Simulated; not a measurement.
# The crystal structure of CuF

CuF (space group P6₃/mmc, No. 194), a = 3.535 Å and c = 5.523 Å. The picture shows the structure after relaxing cell and atoms with PBE.

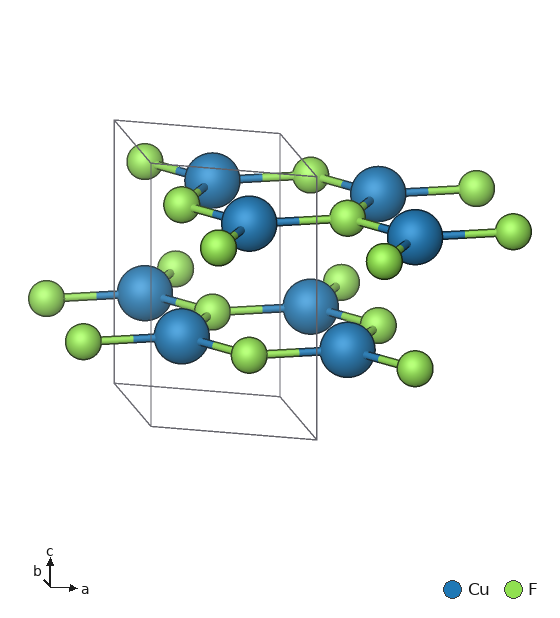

The frame is the conventional cell. Atoms beyond the cell are drawn where they complete the neighbours of those inside.

Around each Cu lie three F, in a flat triangle, 2.04 Å away. Each F is bound to three Cu. The bonds drawn link the atoms into layers; none run from one layer to the next.

The conventional cell holds 2 formula units in 59.8 Å³, which makes a density of 4.59 g/cm³. This arrangement was built for the calculation; it isn't taken from a measured crystal.

Cost of the run (cell relaxation, PBE, CuF, 4 atoms, k-mesh 12×12×8, cutoff 420 eV): 24 s of wall time on 4 threads of Arm Neoverse V2, shared host.
